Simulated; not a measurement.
# Single-point calculation of ZnO

System: ZnO (2 atoms in the cell).
Method: DFT, PBE, PAW with the program's default frozen-core files, scalar-relativistic, no spin polarisation.

Its volume is 0.78 times that of the source entry. It belongs to a series of runs on one base structure; here: volume scaled by 0.78, to set the pressure. Figures and captions count atoms from 1; the log counts them from 0 in places.

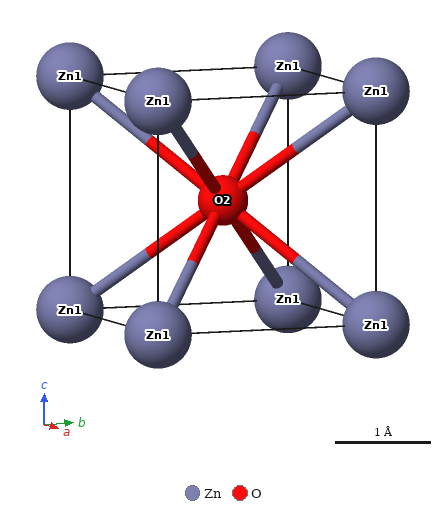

Fig. 1: The structure as given in the input (ball-and-stick view of the cell of the calculation, seen slightly off an axis; atoms are numbered from 1 in the order of the input). Near neighbours in the crystal (not all of them lie inside the picture): Zn has 8 O at 2.14 Å; O has 8 Zn at 2.14 Å.

## The input
```yaml
crystal:
  lattice:
    - [2.4746113926, 0.0, 0.0]
    - [0.0, 2.4746113926, 0.0]
    - [0.0, 0.0, 2.4746113926]
  atoms:
    - { symbol: Zn, position: [0.0, 0.0, 0.0] }
    - { symbol: O, position: [0.5, 0.5, 0.5] }
kpoints:
  mp_grid: { grid: [15, 15, 15] }
scf:
  occupations: { method: fermi_dirac, width: 0.08 }
hamiltonian:
  xc: pbe
  pseudopotentials: { kind: paw }
output:
  forces: true
  stress: true
  eigenvalues: true
```

Run as:
```bash
dft run input.yaml --threads 1 --pin off --max-ram 3584MiB --backend cpu --events-out ev --progress --plain --runs-dir out
```

## What the program printed
```
Engine: dft, aarch64-unknown-linux-gnu
Pseudopotentials: kind: paw
Pseudopotential: Zn, paw, valence charge 12, recommended cutoff 420 eV (normal), Zn.paw
Pseudopotential: O, paw, valence charge 6, recommended cutoff 420 eV (normal), O.paw
Functional definition: PBE
  parameter kappa = 0.804
  parameter beta = 0.06672455060314922
  exchange = pbe_x(kappa = kappa, mu = beta*pi^2/3)
  correlation = pbe_c(beta = beta)
Crystal: 2 atoms, lattice volume = 15.154 Å³
Basis set: ecut = 420 eV, 305 PW (Γ), exchange–correlation on 36×36×36 points (8 copies of the dense FFT grid, shifted against one another)
Bands: 13, of which v1, the nominal top of the filled ones, is band 9 counted from 1 (8 counted from 0)
Symmetry: 48 space group operations
Space group: Pm-3m (ITA 221), of the structure as read, at distance tolerance 2.5e-5 Å
k-points: 120 of 3375
Non-local potential: Zn, projectors of the file, l = 0: 2, l = 1: 2, l = 2: 3, l = 3: 1
Non-local potential: O, projectors of the file, l = 0: 2, l = 1: 2, l = 2: 1
PAW form: soft (Blöchl's): semilocal exchange-correlation on the pseudo side does not see the compensation charge
PAW one-centre angular grid: Zn, 590 points (default); XC on 64 Gauss nodes
PAW one-centre angular grid: O, 110 points (default); XC on 64 Gauss nodes
Initial density: superposition of atomic densities (neutral atoms: chi_scale 0, normalization atom), corrected by the library's trained network
Initial wavefunctions: pseudopotential atomic-orbital guess
Functional: x = pbe(κ = 0.804, μ = 0.2195149727645171), c = pbe(β = 0.06672455060314922)
SCF iter   1: F=—  HF=-3884.652467 eV  |F-HF|=—  |Δ(HF+E_count)|=         —  Δρ=4.28e-3  dr2=1.74e-3  ethr=1.77e-3  ⟨swp⟩=4.6  Hψ=8156  notcnv=0
preconditioner: auto → none  [insulator: Δε(μ)=0.810 eV  Ē_g=18.591 eV  σ=0.080 eV  W_gap=0.95  n_scr=6 (ndim 8)  ℏωp=40.5 eV  f_vac=0.000  D(μ)=0.00/eV (n_scr^D=0)  ε∞_Penn≈5.7]
SCF iter   2: F=—  HF=-3884.652668 eV  |F-HF|=—  |Δ(HF+E_count)|=   2.01e-4  Δρ=1.18e-3  dr2=1.12e-4  ethr=9.69e-6  ⟨swp⟩=2.2  Hψ=3415  notcnv=0
SCF iter   3: F=—  HF=-3884.652713 eV  |F-HF|=—  |Δ(HF+E_count)|=   4.51e-5  Δρ=3.19e-4  dr2=4.25e-6  ethr=6.20e-7  ⟨swp⟩=2.2  Hψ=2221  notcnv=0
SCF iter   4: F=—  HF=-3884.652681 eV  |F-HF|=—  |Δ(HF+E_count)|=   3.24e-5  Δρ=1.12e-4  dr2=1.14e-6  ethr=2.36e-8  ⟨swp⟩=2.0  Hψ=2518  notcnv=0
iter 5 did not close the SCF: its close was put off for the readings that it lacked (scf_convergence_deferred on its scf_iter line)
SCF iter   5: F=-3884.652680 eV  HF=-3884.652680 eV  |F-HF|=1.19e-8  |Δ(HF+E_count)|=   7.86e-7  Δρ=1.27e-5  dr2=1.39e-8  ethr=6.32e-9  ⟨swp⟩=2.0  Hψ=2513  notcnv=0
SCF iter   6: F=-3884.652680 eV  HF=-3884.652680 eV  |F-HF|=3.77e-10  |Δ(HF+E_count)|=   3.17e-9  Δρ=2.40e-6  dr2=5.01e-10  ethr=7.70e-11  ⟨swp⟩=2.1  Hψ=5360  notcnv=0
SCF 1 converged in 6 iterations: F = -3884.652680 eV  dr2 = 5.01e-10
  greatest PAW one-centre occupation: 0.993 electrons in one spin orbital (limit 2), on the Zn atom at site 0 (counted from 0), in its partial waves of l = 2
```

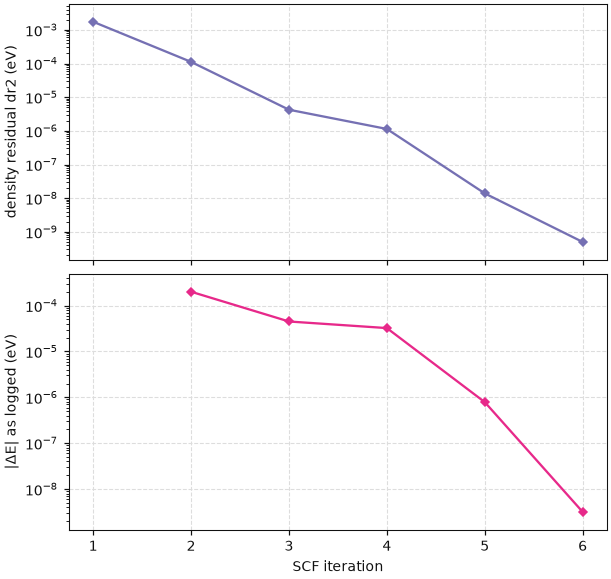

Fig. 2: Convergence of the self-consistent field: density residual dr2 and size of the energy change against the SCF iteration. The residual falls at every step.

```
SCF converged after 6 iterations
Free energy (F): -3884.652680 eV
Harris-Foulkes:  -3884.652680 eV  (|F-HF|=3.77e-10)
Internal energy: -3884.652641 eV  (E = F + TS)
E sigma→0 (E₀):  -3884.652661 eV
Entropy (-TS):   -0.000039 eV (-0.019 meV/atom)
Fermi energy:    15.839431 eV
--- Per-component energies (eV) ---
  E_band       = 153.645302
  E_kinetic    = 314.583607
  E_local      = -1445.281553  (includes V_loc(G=0)·N_el)
  E_nonlocal   = 669.977992
  E_hartree    = 602.744469
  E_xc         = -212.998032
  E_vxc        = -149.183620  (∫ρ·V_xc dr)
  E_paw        = -1991.789623  (= ΣΔE_a)
  E_vpaw       = -441.941664  (= ΣTr[D̂ρ^β])
  E_aug_tail   = 0.002114  (compensation charges beyond the density's cutoff)
  E_ewald      = -1821.891615
  E_smearing   = -0.000039  (= −TS)
  E_closure    = 0.000000  (closes the sum)
  Σ components = -3884.652680   (vs F -3884.652680, Δ=0.00e0)
--- Forces (eV/Å), atoms counted from 1 ---
  atom   1  Zn    -0.00000000    -0.00000000    -0.00000000
  atom   2  O      0.00000000     0.00000000     0.00000000
  max |Σ_I F_I| component: 5.03e-30 eV/Å
--- Stress (GPa, compression-positive) ---
       69.751027       0.000000       0.000000
        0.000000      69.751027       0.000000
        0.000000       0.000000      69.751027
  P = ⅓ Tr σ = 69.7510 GPa (697.510 kbar)
--- Band table (eV; the first three rows and the last of 120) ---
  k-point 0: bands = ["-5.5866", "7.9761", "7.9761", "9.7450", "9.7450", "9.7450", "13.3782", "13.3782", "13.3782", "16.0577", "30.5634", "30.5634", "36.2453"]
  k-point 1: bands = ["-5.5204", "7.9776", "7.9868", "9.6805", "9.6805", "9.7476", "12.8263", "13.4743", "13.4743", "16.5540", "30.3646", "30.6242", "36.1356"]
  k-point 2: bands = ["-5.3266", "7.9332", "8.0165", "9.5117", "9.5117", "9.7547", "11.8051", "13.7324", "13.7324", "17.4723", "29.7537", "30.7990", "35.7986"]
  k-point 119: bands = ["-1.0518", "6.5858", "6.5858", "6.6687", "10.1468", "10.1468", "13.6595", "13.8419", "13.8419", "20.9741", "21.1422", "21.1422", "28.4938"]
```

## Summary

```tsv
quantity	value
outcome	converged
space group (tolerance 0.01 Å)	Pm-3m (221)
electrons treated	18
free energy	−3884.6527 eV
Fermi energy	15.839 eV
pressure	69.75 GPa
largest force (length of the vector)	under 0.001 eV/Å
hardware	1 thread of Arm Neoverse V1, 24 GiB of memory available, shared host
wall time	1.9 s
peak memory	0.28 GiB
```

## Notes

The cell is under a pressure of 70 GPa at this level, so it is not at its equilibrium volume.
